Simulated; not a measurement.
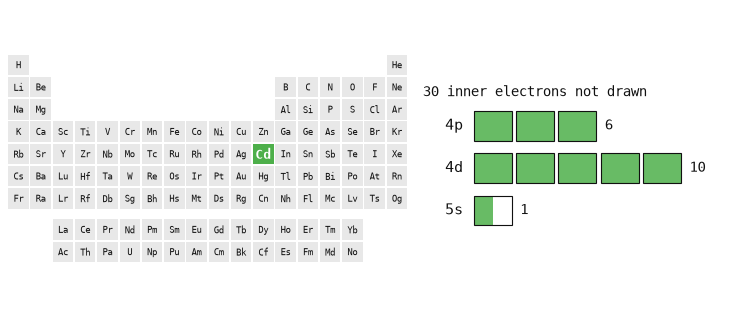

Fig. 1: Left, the place of cadmium in the periodic table; right, the outer shells as the input fills them: a box for each of the 2l + 1 orbitals, shaded by the share of the shell that is filled, with the electron count at the right.

## Run report: Cd⁺, atomic calculation

System: the cadmium ion Cd⁺ in the configuration [Kr] 4d10 5s1 (high spin).
Method: non-relativistic Kohn-Sham, PBE, spin-polarised, spherical densities, point nucleus (the in-house radial solver).

**Input**
```
Z 48
configuration [Kr] 4d10 5s1
relativity non-relativistic
functional pbe,pbe
spin polarised
nucleus point
```

Energies in input and log are in hartree, lengths in bohr.

**Log**
```
1s      1   1.0000        -942.89520413
2s      1   1.0000        -137.26746366
2p      1   3.0000        -127.98738976
3s      1   1.0000         -25.73047779
3p      1   3.0000         -21.96085313
3d      1   5.0000         -14.98541722
4s      1   1.0000          -3.91589709
4p      1   3.0000          -2.71037599
4d      1   5.0000          -0.78045254
5s      1   1.0000          -0.46911096
1s      2   1.0000        -942.89433325
2s      2   1.0000        -137.26739562
2p      2   3.0000        -127.98716801
3s      2   1.0000         -25.72978462
3p      2   3.0000         -21.96018266
3d      2   5.0000         -14.98496375
4s      2   1.0000          -3.91472358
4p      2   3.0000          -2.70842240
4d      2   5.0000          -0.77227120
5s      2   0.0000          -0.43462470
Etot -5466.738964682677
Ekin 5464.4989250636145
Encl -12999.7576888742
Eh 2219.064984145536
Exc -150.54518501762726
err 7.071110011239984e-09
it 14
```

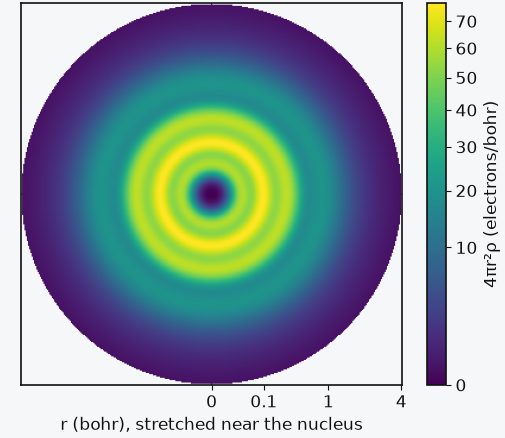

Fig. 2: The radial density 4πr²ρ as a disc about the nucleus, with the radius drawn as r to the power 0.35. There are 4 maxima, at r = 0.0231, 0.0982, 0.284 and 0.858 bohr, parted by minima at 0.0441, 0.188 and 0.623 bohr, inside which lie 2.0, 11.3 and 29.0 electrons. The configuration has 5 principal shells, so not every shell has a maximum of its own.

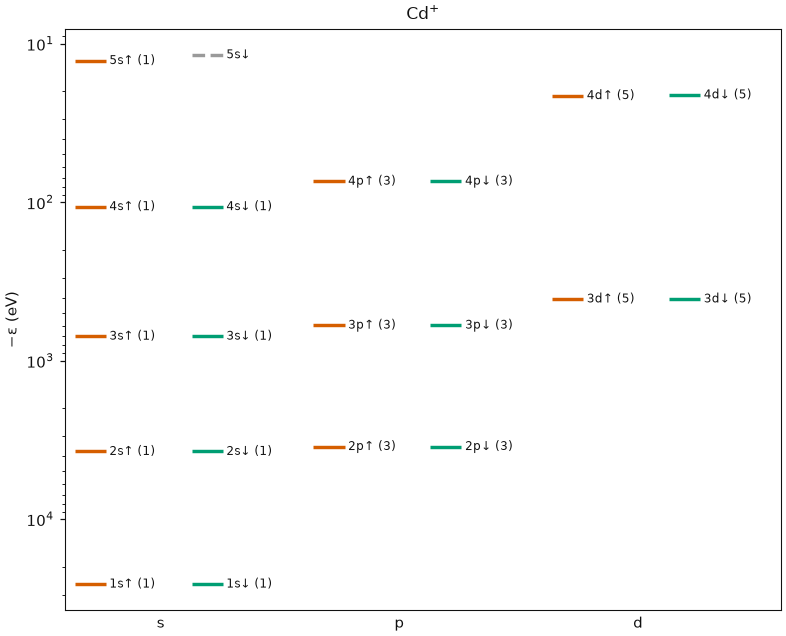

Fig. 3: The occupied levels and a few empty ones, on a logarithmic scale of binding energy, are drawn by angular momentum (occupations in brackets, up spins at the left of each column and down spins at the right, empty levels dashed). The highest occupied level is 5s up at −12.8 eV. The highest 3 occupied levels, from the top down, are 5s up (−12.8 eV), 4d down (−21.0 eV), 4d up (−21.2 eV). The lowest empty level drawn is 5s down at −11.8 eV. The largest exchange splitting (down less up) among the shells drawn in both spins is that of 5s, 0.938 eV.

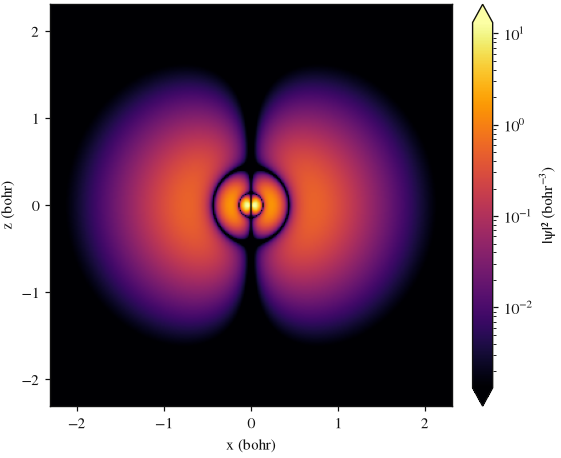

Fig. 4: The 4p(x) orbital of up spin. In the xz plane through the nucleus, the colour gives |ψ|² on a logarithmic scale. The radial function comes from the spherical calculation and is multiplied by a real spherical harmonic; the overall sign is chosen so that the largest lobe of P(r) is positive. It has the nodal plane yz and 2 radial nodes, at r = 0.139 and 0.437 bohr. The outermost maximum of P² lies at 0.857 bohr, ⟨r⟩ = 0.974 bohr, 90 % of the charge lies within 1.44 bohr, and the eigenvalue is −73.8 eV, with 3 electrons in the shell for this spin.

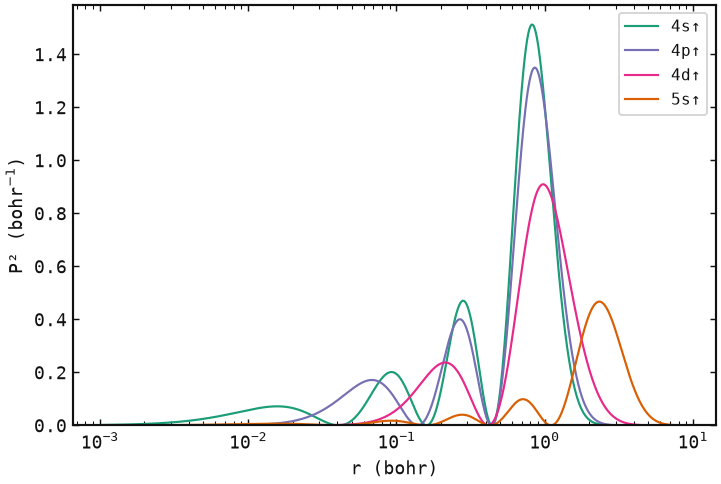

Fig. 5: The radial probability densities P² of 5s up, 4d up, 4s up and 4p up. 4s up: outer maximum at 0.822 bohr, ⟨r⟩ = 0.910 bohr, 3 nodes, eigenvalue −106.6 eV; 4p up: outer maximum at 0.857 bohr, ⟨r⟩ = 0.974 bohr, 2 nodes, eigenvalue −73.8 eV; 4d up: outer maximum at 0.976 bohr, ⟨r⟩ = 1.27 bohr, 1 node, eigenvalue −21.2 eV; 5s up: outer maximum at 2.33 bohr, ⟨r⟩ = 2.75 bohr, 4 nodes, eigenvalue −12.8 eV.

**Results in brief**

- outcome: converged
- total energy: −5466.7390 hartree
- kinetic energy: 5464.4989 hartree
- electron–nucleus energy: −12999.7577 hartree
- Hartree energy: 2219.0650 hartree
- exchange–correlation energy: −150.545185 hartree
- radius at density 0.001 e/bohr³: 3.90 bohr
- SCF iterations: 14
- hardware: 1 CPU thread, shared host

**Remarks**

Relativity is left out, which matters for an atom this heavy.

The run behind this needed 0.31 s of wall time on one thread (processor not recorded).
